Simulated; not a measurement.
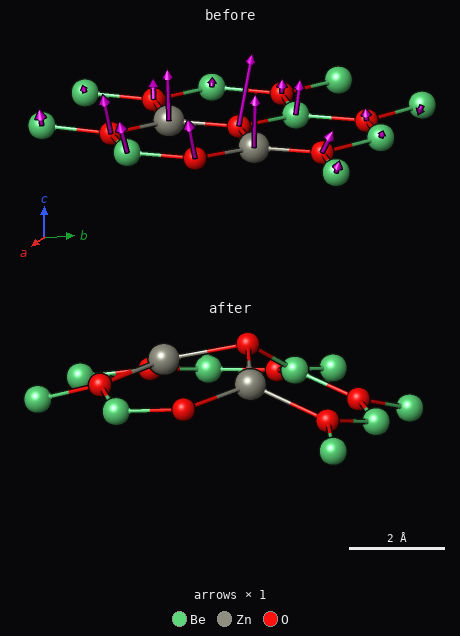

The structure of a slab of composition Be₃₂Zn₄O₃₆ before (top) and after (bottom) a relaxation, at one scale. The purple arrows give the displacements (the part carried along by the change of the cell is left out), at their true length.

A ball-and-stick model of the atoms within 4.2 Å of the atom that moves most (axes of the cell of the calculation, outlined in the plane, without the vacuum (origin shifted)), seen slightly off an axis.

Computed with an electronic-structure code, DFT, PBEsol, PAW, plane waves. (plane-wave cutoff 420 eV; k-point mesh 1 × 1 × 1; no spin polarisation; cell relaxed at fixed c, alpha, beta; force threshold 0.03 eV/Å; at most 80 steps)

### What changed between the two?

After 26 accepted moves (30 points after the start) the energy has fallen by 16.245 eV per cell of the calculation. Largest force component: 14 eV/Å at the start, 0.028 eV/Å at the end. The line search rejected the trial steps at points 9, 15 of the run. The SCF was repeated twice at an unchanged geometry on a basis and grid sized afresh for the cell, which shifted the energy by 62.6 meV per cell of the calculation at most. The largest move relative to the cell and the layer's centre is that of an O atom, 1.61 Å at 14° to the normal (+c side). By element the largest moves are O 1.61 Å, Zn 1.21 Å, Be 0.80 Å. In the plane the drawn cell goes a 16.377 → 16.148 Å (−1.4 %), b 16.377 → 16.082 Å (−1.8 %). Some distances before and after: O–Zn 1.539 → 1.844 Å, O–Zn 1.554 → 1.852 Å, O–Zn 1.571 → 1.849 Å, O–Zn 1.601 → 1.855 Å. Bond angles that change, for instance: Zn–O–Zn 119.7° → 98.7°, Be–O–Zn 123.2° → 112.5°, O–Zn–O 118.1° → 128.3°. Cost: 3.6 min on 1 × NVIDIA H100 80GB HBM3 with 2 threads of AMD EPYC 7R13 Processor, peak memory 1.9 GiB.
